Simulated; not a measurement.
A series of calculations on CH$_{9}$AsOSi

**1. Relaxation**

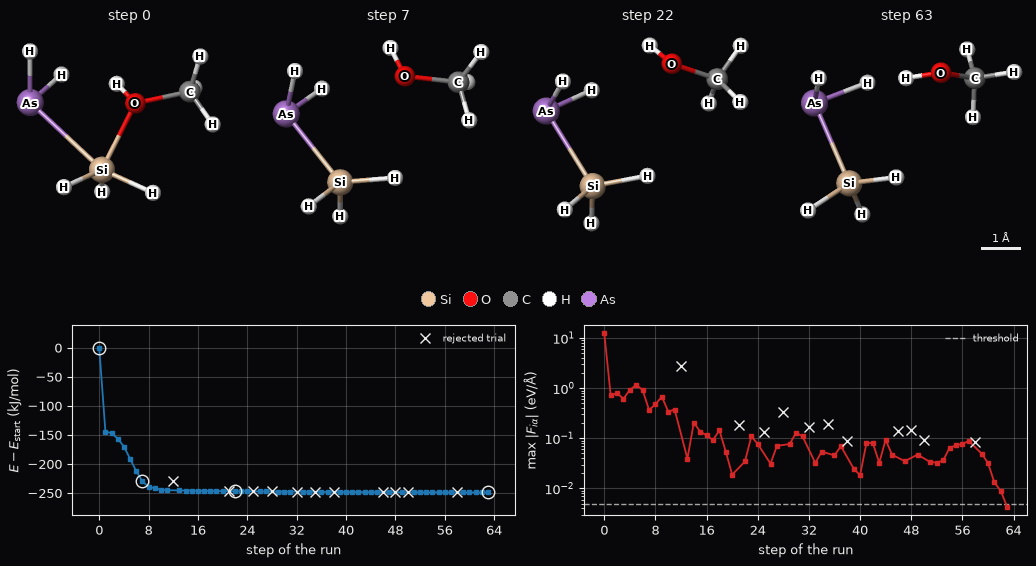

Frames of a relaxation of CH9AsOSi (started from a transition state, displaced along its imaginary mode), marked on the history of the run. The picture is a ball-and-stick view, seen at a tilt.

Level of theory: RKS PBE0-D4/def2-TZVP. Set-up: force threshold 0.005 eV/Å; at most 200 steps.

What happens along the run?

Over 52 accepted moves (63 points after the start) the energy falls by 248.5 kJ/mol. Largest force component: 12 eV/Å at the start, 0.0043 eV/Å at the end. The line search rejected the trial steps at points 12, 21, 25, 28, 32, 35, 38, 46 and more of the run, counted from 0. The atom that moves furthest after the best rigid fit is an H atom (1.49 Å). Largest moves by element: H 1.49 Å, O 1.29 Å, Si 0.92 Å, C 0.41 Å, As 0.24 Å. Near-neighbour distances that change, for instance: O–Si 1.935 → 3.951 Å, As–Si 2.715 → 2.370 Å, H–O 0.786 → 0.961 Å, H–Si 1.546 → 1.485 Å. Bonds break, among them: O–Si (1.94 → 3.95 Å). Bond angles that change, for instance: H–Si–As 162.6° → 113.4°, H–Si–As 84.8° → 107.4°, H–Si–As 89.5° → 107.6°. From step 0 to 7: an H atom moves most (1.00 Å), energy −229.5 kJ/mol. From step 7 to 22: an H atom moves most (0.81 Å), energy −17.0 kJ/mol. From step 22 to 63: an H atom moves most (1.05 Å), energy −1.99 kJ/mol.

**2. Relaxation**

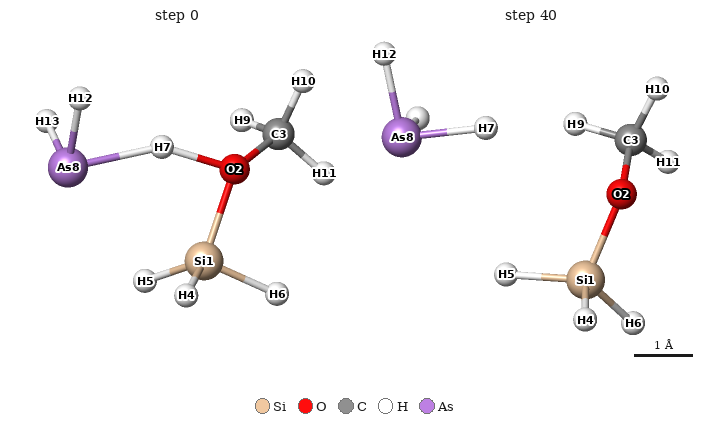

The structure of CH9AsOSi (started from a transition state, displaced along its imaginary mode) before (left) and after (right) a relaxation, at one scale.

A ball-and-stick model, seen at a tilt.

Computed with RKS PBE0-D4/def2-TZVP.

Input
```yaml
crystal:
  periodic: [false, false, false]
  atoms:
    - {symbol: Si, position_ang: [0.306533, 0.017836, 1.393706]}
    - {symbol: O, position_ang: [0.643250, -0.272258, -0.233891]}
    - {symbol: C, position_ang: [0.475724, -1.536568, -0.863234]}
    - {symbol: H, position_ang: [1.007141, 1.193031, 1.981618]}
    - {symbol: H, position_ang: [-1.123502, -0.047042, 1.816631]}
    - {symbol: H, position_ang: [0.963599, -1.188053, 1.905505]}
    - {symbol: H, position_ang: [-0.099537, 0.821907, -0.559222]}
    - {symbol: As, position_ang: [-1.013814, 2.214689, -0.121686]}
    - {symbol: H, position_ang: [-0.585721, -1.731488, -1.051412]}
    - {symbol: H, position_ang: [1.007007, -1.512765, -1.817257]}
    - {symbol: H, position_ang: [0.892633, -2.303314, -0.217257]}
    - {symbol: H, position_ang: [-0.317350, 2.762977, -1.352141]}
    - {symbol: H, position_ang: [-2.155762, 1.581048, -0.881460]}
basis:
  gaussian: {orbitals: def2-TZVP}
hamiltonian: {xc: pbe0, dispersion: d4}
relax: {f_tol: 0.005, max_steps: 200}
```

Run as
```bash
dft run in.yaml --threads 8 --pin off --events-out ev --progress --plain --max-ram 19148MiB
```

Describe what moved and what it gained.

Over 35 accepted moves (40 points after the start) the energy falls by 1.315 eV. Largest force component: 1.4 eV/Å at the start, 0.0033 eV/Å at the end. The line search rejected the trial steps at points 6, 21, 22, 29, 31 of the run, counted from 0. H12 moves most after the best rigid fit: 1.28 Å. By element the largest moves are H 1.28 Å, O 0.73 Å, As 0.63 Å, Si 0.59 Å, C 0.14 Å. Among the contacts that change: O2–H7 1.362 → 2.823 Å, Si1–H7 2.151 → 3.419 Å, Si1–As8 2.978 → 4.156 Å, H7–As8 1.723 → 1.521 Å. Among the angles between lasting bonds that change: O2–Si1–H6 96.1° → 110.8°, H7–As8–H12 80.9° → 92.3°, O2–Si1–H4 115.0° → 106.5°.

**3. Reaction**

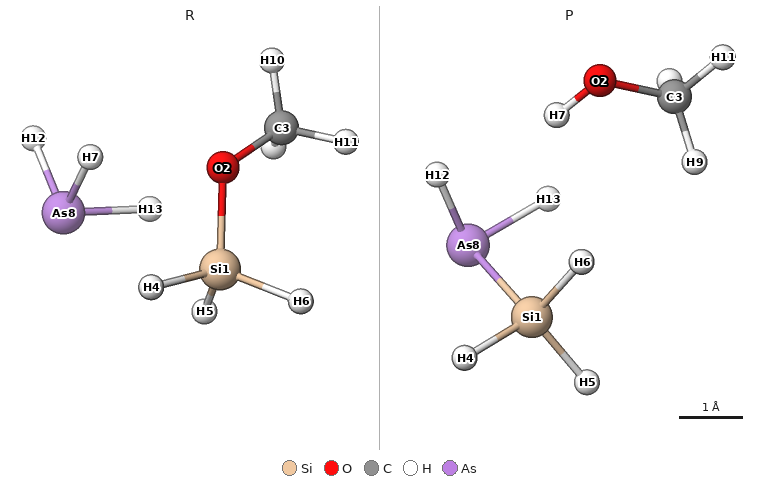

Reactant (R) and product (P) of one elementary step of CH$_{9}$AsOSi. A ball-and-stick model, seen from a free direction.

Stationary points at PBE0-D4/def2-TZVP, single-point energies with CCSD(T)/CBS, r2SCAN0-D4, B97M-V, PBE-D4 (def2-TZVPP where no basis is named). The energies are electronic, without zero-point or thermal terms, and both ends are the minima reached downhill from the saddle, with any fragments still in contact. CCSD(T)/CBS stands for a frozen-core estimate: MP2 correlation extrapolated from def2-TZVPP and def2-QZVPP, CCSD(T) minus MP2 from the smaller set.

R:
```xyz
13

Si    0.6005   -0.3910    1.7007
O     1.1563   -0.5990    0.1690
C     0.5197   -1.4517   -0.7542
H     1.5204    0.5662    2.3552
H    -0.7884    0.1512    1.6923
H     0.5810   -1.6859    2.4376
H     0.0463    1.7711   -0.8887
As   -1.2718    2.4878   -0.6407
H    -0.5007   -1.1156   -0.9726
H     1.0926   -1.4394   -1.6826
H     0.4774   -2.4833   -0.3853
H    -1.3571    2.9578   -2.0863
H    -2.0759    1.2317   -0.9444
```

P:
```xyz
13

Si   -0.3274    0.9063    1.9240
O     1.3810   -0.6536   -1.2793
C     0.4145   -1.6745   -1.3377
H     0.2861    1.9073    2.8332
H    -1.4769    0.2624    2.6097
H     0.6802   -0.1248    1.5695
H     0.9502    0.1513   -0.9789
As   -1.1841    2.0715    0.0460
H    -0.0346   -1.8812   -0.3575
H    -0.3893   -1.4493   -2.0500
H     0.9217   -2.5792   -1.6744
H     0.1984    2.2755   -0.5638
H    -1.4199    0.7882   -0.7410
```

### What is the transition state like, and how high is the barrier?

Counted by bonded pieces, R holds AsH₃ + CH₆OSi and P holds CH₄O + SiAsH₅. From R over the saddle to P, bonds form: Si1–As8 (4.16 → 2.85 → 2.37 Å), O2–H7 (2.82 → 1.06 → 0.96 Å). Bonds break: Si1–O2 (1.64 → 1.81 → 3.95 Å), H7–As8 (1.52 → 2.09 → 3.05 Å). The saddle has one imaginary mode, 403i cm⁻¹. With CCSD(T)/CBS the barrier is 178.9 kJ/mol from R and 124.1 kJ/mol from P, and P lies 54.8 kJ/mol above R.

| level | barrier from R (kJ/mol) | barrier from P (kJ/mol) | P less R (kJ/mol) |
| --- | --- | --- | --- |
| CCSD(T)/CBS | 178.9 | 124.1 | 54.8 |
| r2SCAN0-D4 | 171.6 | 119.2 | 52.4 |
| B97M-V | 189.0 | 128.6 | 60.4 |
| PBE-D4 | 144.9 | 106.3 | 38.6 |

Against CCSD(T)/CBS, r2SCAN0-D4 comes closest on the barrier from R (−7.3 kJ/mol) and PBE-D4 misses most (−34.0 kJ/mol).

Saddle geometry:

```xyz
13

Si    0.2349    0.1498    1.4196
O     0.6065   -0.2305   -0.3107
C     0.4646   -1.5338   -0.9100
H     1.0190    1.2362    2.0404
H    -1.1581   -0.0290    1.8891
H     0.9261   -1.1131    1.8502
H     0.0209    0.5745   -0.6787
As   -1.0364    2.2478   -0.0235
H    -0.5912   -1.7495   -1.0789
H     1.0115   -1.5317   -1.8504
H     0.8943   -2.2611   -0.2252
H    -0.2849    2.7046   -1.2733
H    -2.1070    1.5358   -0.8487
```

The saddle point in the same view, with dashed sticks for the bonds that form or break:

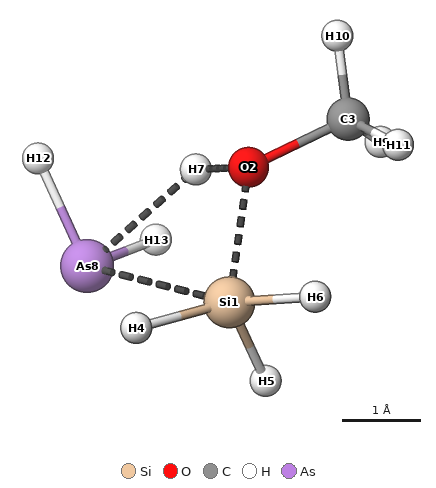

Limits of the set-up: the start holds two separate molecules, 2.8 Å apart at their closest, whose relative position is a soft coordinate.

Wall time of the runs with 13 atoms in the input, where recorded: PBE-D4/def2-TZVPP (3 runs), 1.3 to 1.5 s each; r2SCAN0-D4/def2-TZVPP (3 runs), 3.1 to 3.4 s each; B97M-V/def2-TZVPP (3 runs), 6 to 7 s each; PBE0-D4/def2-TZVP (2 runs), 82 s to 2.1 min each; PBE0-D4/def2-TZVP vibrational analysis (3 runs), 1.9 to 2.1 min each. They ran on 8 threads of Arm Neoverse V2. This isn't a like-for-like benchmark. The hosts were shared, so the times are rough. The program was a development build.
